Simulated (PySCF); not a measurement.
## Geometry relaxation, with input and output: CH$_{2}$GeNO (part 1 of 3)

System: CH$_{2}$GeNO, multiplicity 2.
Method: TPSS/LANL2DZ, UKS, core potentials lanl2dz (PySCF 2.14.0).

The geometry: force field. Figures and captions count atoms from 1; the log counts them from 0 in places.

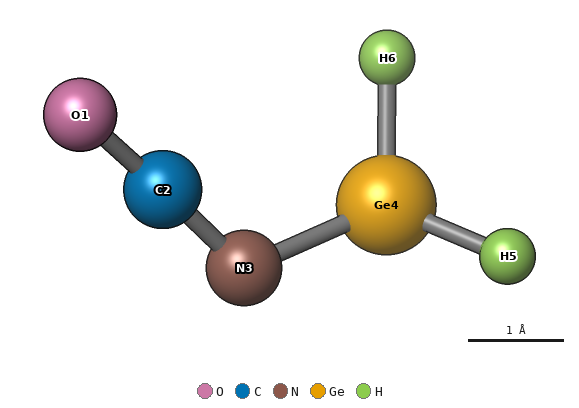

The structure as given in the input (ball-and-stick view, seen at a tilt; atoms are numbered from 1 in the order of the input). Sticks mark near contacts. Bond lengths as drawn: C–N 1.30 Å, C–O 1.29 Å, Ge–H 1.53 to 1.55 Å and Ge–N 1.81 Å.

**Input (job.py)**
```python
from pyscf import gto, dft
from pyscf.geomopt.geometric_solver import kernel as optimise

system = gto.M(
    atom='start.xyz',
    basis='lanl2dz',
    spin=1,
    verbose=3,
    max_memory=1860,
    ecp={'Ge': 'lanl2dz'},
)

mf = dft.UKS(system, xc='tpss')
mf.max_cycle = 100
converged, mol_eq = optimise(mf, maxsteps=100)
print('converged:', converged)
print(mol_eq.tostring())

mf.reset(mol_eq)
system = mol_eq
mf.kernel()
if not mf.converged:
    mf = mf.newton().run(mf.mo_coeff, mf.mo_occ)
e_tot = mf.e_tot
print('E(%s) = %.9f' % ('TPSS', e_tot))
```

**File start.xyz**
```
6
CH2GeNO
O      1.490200    -1.448200     1.570300
C      0.758000    -1.178300     0.549200
N      0.031200    -0.940000    -0.498500
Ge    -0.902800     0.612200    -0.584200
H     -0.516500     1.450800    -1.806000
H     -0.818000     1.439400     0.723100
```

Hardware: 1 thread of Arm Neoverse V2, 24 GiB of memory available, shared host.

Launch command:
```bash
OMP_NUM_THREADS=1 python job.py
```

**The program's output**
```
#|     Arguments passed to driver run_optimizer():      |#
customengine              <pyscf.geomopt.geometric_solver.PySCFEngine object>
maxiter                   100
----------------------------------------------------------
Custom engine selected.
Bonds will be generated from interatomic distances less than 1.20 times sum of covalent radii
18 internal coordinates being used (instead of 18 Cartesians)
Internal coordinate system (atoms numbered from 1):
Distance 1-2
Distance 2-3
Distance 3-4
Distance 4-5
Distance 4-6
Angle 2-3-4
Angle 3-4-5
Angle 3-4-6
Angle 5-4-6
LinearAngleX 1-2-3
LinearAngleY 1-2-3
Dihedral 2-3-4-5
Dihedral 2-3-4-6
Translation-X 1-6
Translation-Y 1-6
Translation-Z 1-6
Rotation-A 1-6
Rotation-B 1-6
Rotation-C 1-6
<class 'geometric.internal.Distance'> : 5
<class 'geometric.internal.Angle'> : 4
<class 'geometric.internal.LinearAngle'> : 2
<class 'geometric.internal.Dihedral'> : 2
<class 'geometric.internal.TranslationX'> : 1
<class 'geometric.internal.TranslationY'> : 1
<class 'geometric.internal.TranslationZ'> : 1
<class 'geometric.internal.RotationA'> : 1
<class 'geometric.internal.RotationB'> : 1
<class 'geometric.internal.RotationC'> : 1
> ===== Optimization Info: ====
> Job type: Energy minimization
> Maximum number of optimization cycles: 100
> Initial / maximum trust radius (Angstrom): 0.100 / 0.300
> Convergence Criteria:
> Will converge when all 5 criteria are reached:
>  |Delta-E| < 1.00e-06
>  RMS-Grad  < 3.00e-04
>  Max-Grad  < 4.50e-04
>  RMS-Disp  < 1.20e-03
>  Max-Disp  < 1.80e-03
> === End Optimization Info ===

Geometry optimization cycle 1
Cartesian coordinates (Angstrom)
 Atom        New coordinates             dX        dY        dZ
   O   1.490200  -1.448200   1.570300    0.000000  0.000000  0.000000
   C   0.758000  -1.178300   0.549200    0.000000  0.000000  0.000000
   N   0.031200  -0.940000  -0.498500    0.000000  0.000000  0.000000
  Ge  -0.902800   0.612200  -0.584200    0.000000  0.000000  0.000000
   H  -0.516500   1.450800  -1.806000    0.000000  0.000000  0.000000
   H  -0.818000   1.439400   0.723100    0.000000  0.000000 -0.000000

WARN: Mole.unit (angstrom) is changed to Bohr

WARN: HOMO -0.0565949115090767 >= LUMO -0.0565949115090767

converged SCF energy = -173.00832644102  <S^2> = 0.75130087  2S+1 = 2.0013004
--------------- UKS_Scanner gradients ---------------
         x                y                z
0 O     0.0516618932    -0.0148571478     0.0740849618
1 C    -0.0170216656     0.0114023105    -0.0183505776
2 N    -0.0612397649     0.0297463467    -0.0653235119
3 Ge     0.0366179725    -0.0266321415     0.0070628511
4 H    -0.0053971033    -0.0000593699     0.0044948901
5 H    -0.0045272594     0.0004462534    -0.0019018948
----------------------------------------------
cycle 1: E = -173.008326441  dE = -173.008  norm(grad) = 0.142165
Step    0 : Gradient = 5.804e-02/9.435e-02 (rms/max) Energy = -173.0083264410
Hessian Eigenvalues: 2.30000e-02 5.00000e-02 5.00000e-02 ... 2.50764e-01 6.79798e-01 7.14922e-01

Geometry optimization cycle 2
Cartesian coordinates (Angstrom)
 Atom        New coordinates             dX        dY        dZ
   O   1.486109  -1.551728   1.508132   -0.004091 -0.103528 -0.062168
   C   0.797710  -1.177939   0.576085    0.039710  0.000361  0.026885
   N   0.106472  -0.878468  -0.417149    0.075272  0.061532  0.081351
  Ge  -1.020443   0.629857  -0.591815   -0.117643  0.017657 -0.007615
   H  -0.485492   1.415561  -1.814032    0.031008 -0.035239 -0.008032
   H  -0.848230   1.495680   0.688441   -0.030230  0.056280 -0.034659
converged SCF energy = -173.027285453289  <S^2> = 0.75116514  2S+1 = 2.0011648
--------------- UKS_Scanner gradients ---------------
         x                y                z
0 O     0.0012977096    -0.0005271364     0.0052659076
1 C     0.0027195241     0.0066131818     0.0034698397
2 N    -0.0060232825    -0.0086630498    -0.0145595687
3 Ge     0.0013026222     0.0008877651     0.0053260550
4 H     0.0006551697     0.0012118951     0.0022074108
5 H     0.0000743692     0.0003226624    -0.0017758156
----------------------------------------------
cycle 2: E = -173.027285453  dE = -0.018959  norm(grad) = 0.0213789
Step    1 : Displace = 9.548e-02/1.287e-01 (rms/max) Trust = 1.000e-01 (=) Grad = 8.728e-03/1.798e-02 (rms/max) E (change) = -173.0272854533 (-1.896e-02) Quality = 1.180
Hessian Eigenvalues: 2.24902e-02 4.99990e-02 5.00000e-02 ... 2.67641e-01 6.72681e-01 7.35905e-01

Geometry optimization cycle 3
Cartesian coordinates (Angstrom)
 Atom        New coordinates             dX        dY        dZ
   O   1.508198  -1.679383   1.486514    0.022089 -0.127654 -0.021618
   C   0.828863  -1.195710   0.614220    0.031153 -0.017771  0.038134
   N   0.161914  -0.798917  -0.346131    0.055442  0.079551  0.071017
  Ge  -1.028357   0.657416  -0.598293   -0.007914  0.027559 -0.006478
   H  -0.519809   1.394287  -1.867837   -0.034317 -0.021274 -0.053805
   H  -0.917189   1.566465   0.665696   -0.068960  0.070785 -0.022746
converged SCF energy = -173.030235308486  <S^2> = 0.75114849  2S+1 = 2.0011482
--------------- UKS_Scanner gradients ---------------
         x                y                z
0 O    -0.0087074063     0.0052187760    -0.0098996929
1 C     0.0059941777     0.0033985739     0.0099950244
2 N     0.0059104171    -0.0165075878    -0.0033023434
3 Ge    -0.0032407231     0.0060772211     0.0029166262
4 H     0.0004958241     0.0013554185    -0.0002469437
5 H    -0.0004680535     0.0005403514     0.0005402426
----------------------------------------------
cycle 3: E = -173.030235308  dE = -0.00294986  norm(grad) = 0.0269382
Step    2 : Displace = 9.133e-02/1.357e-01 (rms/max) Trust = 1.414e-01 (+) Grad = 1.100e-02/1.784e-02 (rms/max) E (change) = -173.0302353085 (-2.950e-03) Quality = 1.534
Hessian Eigenvalues: 1.53801e-02 4.99927e-02 5.00000e-02 ... 2.78251e-01 6.82136e-01 9.95785e-01

Geometry optimization cycle 4
Cartesian coordinates (Angstrom)
 Atom        New coordinates             dX        dY        dZ
   O   1.567791  -1.911580   1.380664    0.059592 -0.232197 -0.105850
   C   0.878057  -1.215763   0.673297    0.049195 -0.020053  0.059078
   N   0.226483  -0.609856  -0.164674    0.064568  0.189061  0.181458
  Ge  -1.060899   0.688450  -0.607967   -0.032542  0.031034 -0.009674
   H  -0.508428   1.310081  -1.920618    0.011381 -0.084207 -0.052782
   H  -1.070647   1.682437   0.596982   -0.153458  0.115972 -0.068714
converged SCF energy = -173.034592081785  <S^2> = 0.75117224  2S+1 = 2.0011719
--------------- UKS_Scanner gradients ---------------
         x                y                z
0 O    -0.0083092355     0.0058661267    -0.0119535022
1 C     0.0028965173     0.0044617288     0.0112667843
2 N     0.0127584160    -0.0182770003     0.0013230486
3 Ge    -0.0085219312     0.0087284870    -0.0015099816
4 H     0.0012194870    -0.0005269109    -0.0010760233
5 H     0.0000350552    -0.0003649346     0.0021159332
----------------------------------------------
cycle 4: E = -173.034592082  dE = -0.00435677  norm(grad) = 0.0325389
Step    3 : Displace = 1.833e-01/2.682e-01 (rms/max) Trust = 2.000e-01 (+) Grad = 1.328e-02/2.233e-02 (rms/max) E (change) = -173.0345920818 (-4.357e-03) Quality = 1.371
Hessian Eigenvalues: 1.06354e-02 4.99820e-02 5.00000e-02 ... 2.93891e-01 6.84167e-01 9.58487e-01

Geometry optimization cycle 5
Cartesian coordinates (Angstrom)
 Atom        New coordinates             dX        dY        dZ
   O   1.628829  -2.018190   1.256934    0.061038 -0.106610 -0.123731
   C   0.896746  -1.232561   0.687062    0.018688 -0.016799  0.013765
   N   0.210176  -0.497196   0.002158   -0.016307  0.112661  0.166832
  Ge  -1.058162   0.700840  -0.608753    0.002737  0.012390 -0.000785
   H  -0.440346   1.254383  -1.920890    0.068083 -0.055698 -0.000272
   H  -1.215401   1.755263   0.528418   -0.144754  0.072826 -0.068563
converged SCF energy = -173.037050002076  <S^2> = 0.75117703  2S+1 = 2.0011767
--------------- UKS_Scanner gradients ---------------
         x                y                z
0 O    -0.0017566041     0.0011981180    -0.0063307373
1 C    -0.0027022649     0.0060108409     0.0081580275
2 N     0.0073167796    -0.0103571121    -0.0016290310
3 Ge    -0.0029863861     0.0056522441    -0.0013850365
4 H     0.0007328691    -0.0016772133    -0.0008994714
5 H    -0.0006824021    -0.0007306852     0.0020328543
----------------------------------------------
cycle 5: E = -173.037050002  dE = -0.00245792  norm(grad) = 0.0192385
Step    4 : Displace = 1.347e-01/2.032e-01 (rms/max) Trust = 2.828e-01 (+) Grad = 7.854e-03/1.279e-02 (rms/max) E (change) = -173.0370500021 (-2.458e-03) Quality = 1.392
Hessian Eigenvalues: 7.91217e-03 4.99810e-02 5.00000e-02 ... 2.72650e-01 6.83963e-01 9.18955e-01

Geometry optimization cycle 6
Cartesian coordinates (Angstrom)
 Atom        New coordinates             dX        dY        dZ
   O   1.684519  -2.029080   1.183307    0.055690 -0.010890 -0.073627
   C   0.901329  -1.245417   0.673502    0.004583 -0.012856 -0.013560
   N   0.150849  -0.470041   0.112361   -0.059327  0.027154  0.110203
  Ge  -1.056690   0.689586  -0.612027    0.001472 -0.011254 -0.003275
   H  -0.357337   1.242563  -1.881817    0.083009 -0.011820  0.039073
   H  -1.297357   1.775441   0.473071   -0.081956  0.020178 -0.055347
converged SCF energy = -173.038057692841  <S^2> = 0.75116503  2S+1 = 2.0011647
--------------- UKS_Scanner gradients ---------------
         x                y                z
0 O     0.0024809345    -0.0013127666    -0.0012315382
1 C    -0.0039546128     0.0040607306     0.0030460082
2 N    -0.0010204046    -0.0013030358    -0.0035001075
3 Ge     0.0024232377     0.0005250700     0.0010928048
4 H     0.0003494330    -0.0012229227     0.0001563020
5 H    -0.0002013148    -0.0007819984     0.0005861356
----------------------------------------------
cycle 6: E = -173.038057693  dE = -0.00100769  norm(grad) = 0.00870467
Step    5 : Displace = 8.210e-02/1.334e-01 (rms/max) Trust = 3.000e-01 (+) Grad = 3.554e-03/6.435e-03 (rms/max) E (change) = -173.0380576928 (-1.008e-03) Quality = 1.135
Hessian Eigenvalues: 8.20760e-03 4.99810e-02 4.99984e-02 ... 2.92362e-01 6.77926e-01 9.39005e-01

Geometry optimization cycle 7
Cartesian coordinates (Angstrom)
 Atom        New coordinates             dX        dY        dZ
   O   1.682787  -2.036321   1.193695   -0.001732 -0.007241  0.010388
   C   0.910884  -1.255705   0.662787    0.009555 -0.010287 -0.010716
   N   0.153103  -0.475857   0.112534    0.002254 -0.005815  0.000173
  Ge  -1.056164   0.689055  -0.611687    0.000526 -0.000531  0.000340
   H  -0.374176   1.260855  -1.883990   -0.016839  0.018292 -0.002172
   H  -1.296492   1.783723   0.464222    0.000866  0.008282 -0.008850
converged SCF energy = -173.038226316598  <S^2> = 0.75116017  2S+1 = 2.0011598
--------------- UKS_Scanner gradients ---------------
         x                y                z
0 O     0.0017087151    -0.0010229598     0.0005019502
1 C     0.0004482972     0.0005021829     0.0018923279
2 N    -0.0033859023    -0.0000029434    -0.0031130506
3 Ge     0.0016445475     0.0010500721     0.0009090486
4 H    -0.0000813217    -0.0002719342    -0.0000200886
5 H    -0.0002967293    -0.0002617772    -0.0000589903
----------------------------------------------
cycle 7: E = -173.038226317  dE = -0.000168624  norm(grad) = 0.0058551
Step    6 : Displace = 1.425e-02/2.225e-02 (rms/max) Trust = 3.000e-01 (=) Grad = 2.390e-03/4.600e-03 (rms/max) E (change) = -173.0382263166 (-1.686e-04) Quality = 1.155
Hessian Eigenvalues: 7.84041e-03 4.93484e-02 4.99850e-02 ... 2.84106e-01 7.26738e-01 9.43207e-01

Geometry optimization cycle 8
Cartesian coordinates (Angstrom)
 Atom        New coordinates             dX        dY        dZ
   O   1.682060  -2.035001   1.188911   -0.000726  0.001320 -0.004784
   C   0.913102  -1.255388   0.654505    0.002218  0.000317 -0.008282
   N   0.149988  -0.477469   0.113278   -0.003115 -0.001613  0.000744
  Ge  -1.061133   0.685714  -0.613193   -0.004969 -0.003340 -0.001506
   H  -0.374436   1.266695  -1.879394   -0.000260  0.005840  0.004596
   H  -1.293568   1.782547   0.462930    0.002924 -0.001176 -0.001292
converged SCF energy = -173.03824792706  <S^2> = 0.75116119  2S+1 = 2.0011609
--------------- UKS_Scanner gradients ---------------
         x                y                z
0 O     0.0002440479    -0.0000222207     0.0003353537
1 C     0.0001483424     0.0018069293    -0.0000351240
2 N    -0.0012776489    -0.0023989190    -0.0008092267
3 Ge     0.0007992902     0.0005781280     0.0005531392
4 H     0.0000538415     0.0000636265     0.0001860781
5 H     0.0000634642    -0.0000273392    -0.0001311756
----------------------------------------------
cycle 8: E = -173.038247927  dE = -2.16105e-05  norm(grad) = 0.00358405
Step    7 : Displace = 4.785e-03/5.772e-03 (rms/max) Trust = 3.000e-01 (=) Grad = 1.463e-03/2.836e-03 (rms/max) E (change) = -173.0382479271 (-2.161e-05) Quality = 0.854
Hessian Eigenvalues: 7.68270e-03 4.60154e-02 4.99847e-02 ... 2.79730e-01 7.68242e-01 9.53728e-01

Geometry optimization cycle 9
Cartesian coordinates (Angstrom)
 Atom        New coordinates             dX        dY        dZ
   O   1.680910  -2.038235   1.186109   -0.001150 -0.003235 -0.002803
   C   0.914544  -1.256019   0.652429    0.001443 -0.000631 -0.002076
   N   0.152370  -0.477163   0.110364    0.002381  0.000306 -0.002914
  Ge  -1.061408   0.687070  -0.612520   -0.000275  0.001356  0.000673
   H  -0.379664   1.268446  -1.881625   -0.005228  0.001751 -0.002231
   H  -1.292772   1.782774   0.465581    0.000796  0.000227  0.002652
converged SCF energy = -173.038252285557  <S^2> = 0.75116255  2S+1 = 2.0011622
--------------- UKS_Scanner gradients ---------------
         x                y                z
0 O    -0.0001077006     0.0001428785     0.0001058841
1 C     0.0009473387     0.0013055211     0.0005322856
2 N    -0.0014498878    -0.0023709474    -0.0009600082
3 Ge     0.0006170622     0.0008103045     0.0003986389
4 H     0.0000457051     0.0000791794     0.0000342966
5 H    -0.0000238464     0.0000305702    -0.0000150930
----------------------------------------------
cycle 9: E = -173.038252286  dE = -4.3585e-06  norm(grad) = 0.00357507
Step    8 : Displace = 2.461e-03/3.391e-03 (rms/max) Trust = 3.000e-01 (=) Grad = 1.460e-03/2.940e-03 (rms/max) E (change) = -173.0382522856 (-4.358e-06) Quality = 1.373
Hessian Eigenvalues: 6.18297e-03 2.79984e-02 4.99835e-02 ... 3.07012e-01 8.70386e-01 9.43778e-01
```

Timing: the PySCF run behind this (6 atoms in its input) took 2.8 min (wall time) on one thread of Arm Neoverse V2. The machine was shared, so the time is rough.
